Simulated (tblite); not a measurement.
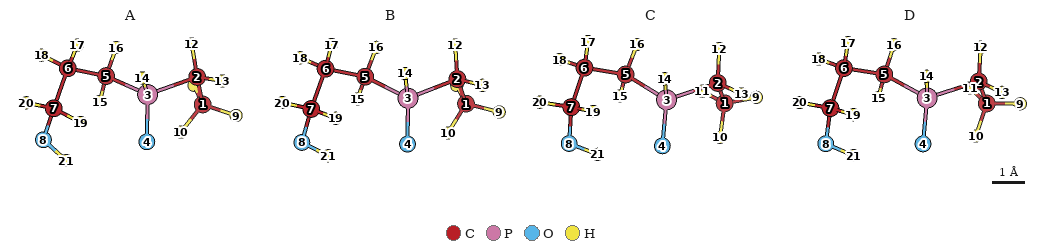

4 geometries from one relaxation of C5H13O2P, in shuffled order. A ball-and-stick model, seen at a tilt.

Level of theory: GFN2-xTB geometry optimisation, gas phase in tblite. 

**Put them in the order of the run, from the start to the converged end.**

A, B, D, C. They are steps 0, 17, 37, 86, at +0.639 eV, +0.118 eV, +0.036 eV relative to the last. The energy falls by 0.639 eV in 86 geometry steps. The atom that moves furthest after the best rigid fit is H9 (0.73 Å). By element the largest moves are H 0.73 Å, O 0.30 Å, C 0.20 Å, P 0.18 Å. Near-neighbour distances that change, for instance: C7–H19 1.132 → 1.101 Å, C1–H10 1.119 → 1.089 Å, P3–O4 1.498 → 1.469 Å, C5–C6 1.502 → 1.528 Å. Among the angles between lasting bonds that change: C2–P3–H14 111.8° → 102.7°, O8–C7–H19 103.8° → 110.8°, C5–P3–H14 110.5° → 104.4°. Groups turn about C1–C2 by about 40°, C7–O8 by about 25°.

Time and hardware: the GFN2-xTB geometry optimisation behind this (21 atoms in its input) took 0.66 s on one thread of Arm Neoverse V1, with a peak memory of 0.18 GiB. The host was shared, so the time is rough.
